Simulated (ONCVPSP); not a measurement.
# Pseudopotential generation, with input and output: Sn

System: tin (Sn, Z = 50), core [Kr], reference valence 4d10 5s2 5p2, valence charge 14.
Method: ONCV potential, PW91, fully relativistic, made with ONCVPSP 4.0.1.

## Input
```
# ATOM AND REFERENCE CONFIGURATION
# atsym  z   nc   nv     iexc    psfile
  Sn 50.00    8    3  -109134      upf
#
#   n    l    f
    1    0    2.00
    2    0    2.00
    2    1    6.00
    3    0    2.00
    3    1    6.00
    3    2   10.00
    4    0    2.00
    4    1    6.00
    4    2   10.00
    5    0    2.00
    5    1    2.00
#
# PSEUDOPOTENTIAL AND OPTIMIZATION
# lmax
    2
#
#   l,   rc,      ep,       ncon, nbas, qcut
    0    1.55    0.00    3    7    4.90
    1    2.20    0.00    4    8    3.60
    2    1.20    0.00    4    9   13.90
#
# LOCAL POTENTIAL
# lloc, lpopt,  rc(5),   dvloc0
    4    5    0.90    0.00
#
# VANDERBILT-KLEINMAN-BYLANDER PROJECTORs
# l, nproj, debl
    0    2    2.80
    1    2    0.60
    2    2    2.30
#
# MODEL CORE CHARGE
# icmod, fcfact, rcfact
    3    3.50    1.35
#
# LOG DERIVATIVE ANALYSIS
# epsh1, epsh2, depsh
   -2.00    5.00    0.02
#
# OUTPUT GRID
# rlmax, drl
    6.00    0.01
#
# TEST CONFIGURATIONS
# ncnf
    4
# nvcnf
#   n    l    f
    3
    4    2   10.00
    5    0    2.00
    5    1    1.00
#
    3
    4    2   10.00
    5    0    2.00
    5    1    0.00
#
    3
    4    2   10.00
    5    0    1.00
    5    1    0.00
#
    3
    4    2   10.00
    5    0    0.00
    5    1    0.00
#
```

Hardware: 1 CPU thread, shared host.

Command:
```bash
oncvpspr.x < Sn.dat > Sn.out
```

## Output (extracts)
```
ONCVPSP  (Optimized Norm-Conservinng Vanderbilt PSeudopotential)
relativistic version 4.0.1

#   n    l    f        energy (Ha)
    1    0    2.00    -1.0656821D+03
    2    0    2.00    -1.6083485D+02
    2    1    6.00    -1.4176386D+02    -1.5024320D+02
    3    0    2.00    -3.1036803D+01
    3    1    6.00    -2.5185529D+01    -2.6733766D+01
    3    2   10.00    -1.7257805D+01    -1.7577386D+01
    4    0    2.00    -4.9189379D+00
    4    1    6.00    -3.2093522D+00    -3.4881523D+00
    4    2   10.00    -9.3484199D-01    -9.7316889D-01
    5    0    2.00    -3.9009658D-01
    5    1    2.00    -1.3234533D-01    -1.4885769D-01

Reference configufation results
  iterations    25
  all-electron total energy (Ha)   -6.17991089D+03

Begin loop to  construct optimized pseudo wave functions
and semi-local pseudopoentials for all angular momenta

   Wellstate for l =  0  n =  7 kap= -1
     eigenvalue =   2.4099
     asymptotic potential =   2.9099
     half-point radius =  3.6817

Calculating optimized projector #   1

 for l=   0

    Fraction of norm inside rc  0.135240
    Optimizing pswf for qcut=   4.89 a_B^-1,  ecut=  11.94 Ha
    Residual kinetic energy error=  4.82D-04 Ha
 ERROR pspot:  first pseudo wave function has node,          program will stop
 ERROR pspot: try changing psp parameters for this l
```

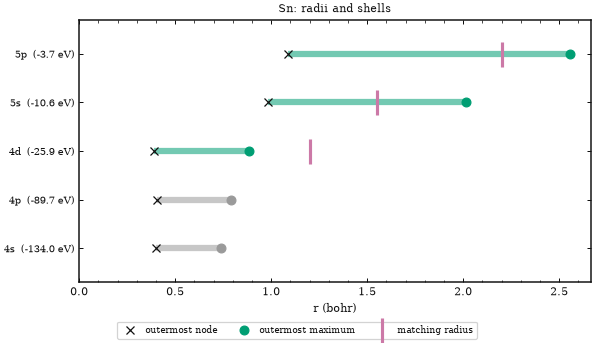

Figure 1. Outer shells of the all-electron reference atom: each bar runs from the outermost node (or the nucleus) to the outermost maximum of u(r); the tick is the radius chosen for the pseudo-wave. Shells without a tick have no pseudo-wave of their own. Levels, nodes and maxima are from ld1.x, scalar-relativistic.

- Radii against the shells: 4d: 1.20 bohr, outside the maximum; 5s: 1.55 bohr, between node and maximum; 5p: 2.20 bohr, between node and maximum.

## What the run reported

```tsv
quantity	value
outcome	ended with an error
```

## What went wrong

The generator stopped with the message “ERROR pspot: first pseudo wave function has node, program will stop”. In words: the optimised pseudo-wave of the first projector has a node, so the radial equation cannot be inverted for a potential. It was at work on the s channel when it stopped.

Run time: the ONCVPSP run behind this lasted 0.27 s of wall time on one thread (processor not recorded).
